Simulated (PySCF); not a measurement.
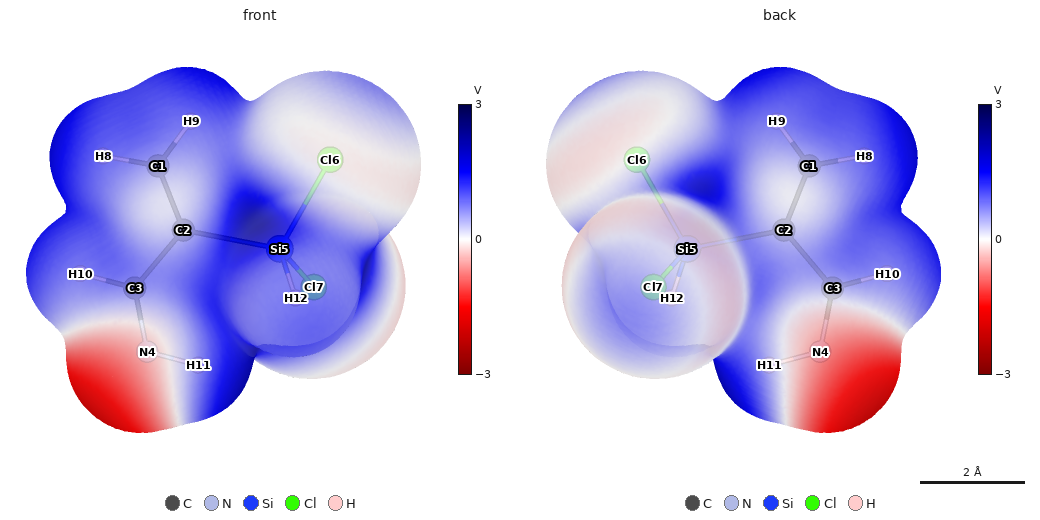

The picture shows: C3H5Cl2NSi (SMILES [H]/N=C\C(=C)[SiH](Cl)Cl). The electrostatic potential painted on the density surface at 0.004 e/bohr³, seen from the front and from behind; red is negative and blue positive.

Geometry: GFN2-xTB.

All numbers below come from PBE0/def2-SVPD, SCF density, gas phase (PySCF 2.14.0).

```xyz
12

C    -0.0446    1.7509   -0.0065
C    -0.1696    0.4215    0.0305
C    -1.5213   -0.1544    0.0631
N    -1.8682   -1.3620    0.0731
Si    1.3350   -0.7385    0.0429
Cl    3.0136    0.3741    0.1741
Cl    1.3826   -1.8116   -1.6694
H    -0.9073    2.4000   -0.0125
H     0.9160    2.2375   -0.0332
H    -2.3334    0.5699    0.0810
H    -1.1087   -2.0405    0.0477
H     1.3070   -1.6477    1.1832
```

> Where is the surface potential most negative and most positive?

The most negative region (about −2.1 V, or −48 kcal/mol for a unit charge) lies over N4, the most positive (about +2.2 V, or +51 kcal/mol for a unit charge) over Si5 and H11. Cl6 shows a σ-hole: about +0.7 V, or +16 kcal/mol for a unit charge at the tip opposite its bond, against about +0.3 V on its flanks. Cl7 shows a σ-hole: about +0.6 V, or +14 kcal/mol for a unit charge at the tip opposite its bond, against about −0.1 V on its flanks. N4 is a likely acceptor of a hydrogen bond.

> How polar is the molecule by this calculation?

Its dipole moment is 2.14 D.

Run time: a run of the TDDFT PBE0/def2-SVPD calculation behind this (12 atoms in its input) took 62 s of wall time on one thread of Arm Neoverse N1, with a peak memory of 0.81 GiB. The host was shared with other jobs, which can slow a run.
